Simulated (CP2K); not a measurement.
# 1,1-difluoroethane: F 1s absorption

The F K edge of one free molecule of 1,1-difluoroethane (C₂H₄F₂), computed by linear-response time-dependent DFT in CP2K (PBE with 45 % exact exchange, aug-cc-pVDZ basis) at a relaxed geometry; the core level is corrected by the GW2X method. Each line is drawn as a Gaussian of 0.4 eV full width. The dashed line marks the ionisation threshold.

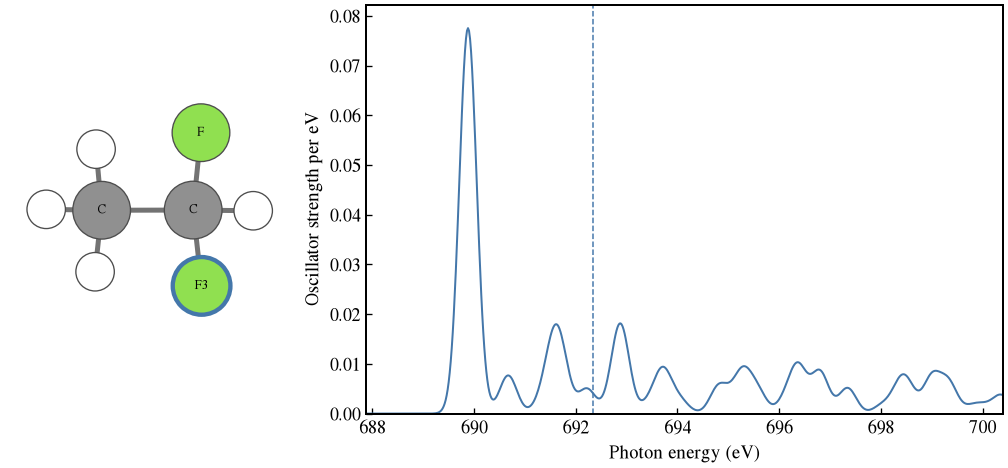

The first maximum lies at 689.9 eV, 2.5 eV below the threshold at 692.3 eV. F3 stands for two atoms with the same bonds; the curves are for one atom. Vibrations and relativity are left out; lines and thresholds can be off by up to about 3 eV. Past the threshold the finite basis replaces the continuum by separate lines, which shouldn't be read one by one.

Cost of the run (CP2K, core-level spectrum, PBEh(45%), all-electron, C2H4F2, 8 atoms, basis aug-cc-pVDZ): 9.5 s of wall time on 2 threads of Arm Neoverse V2, shared host.
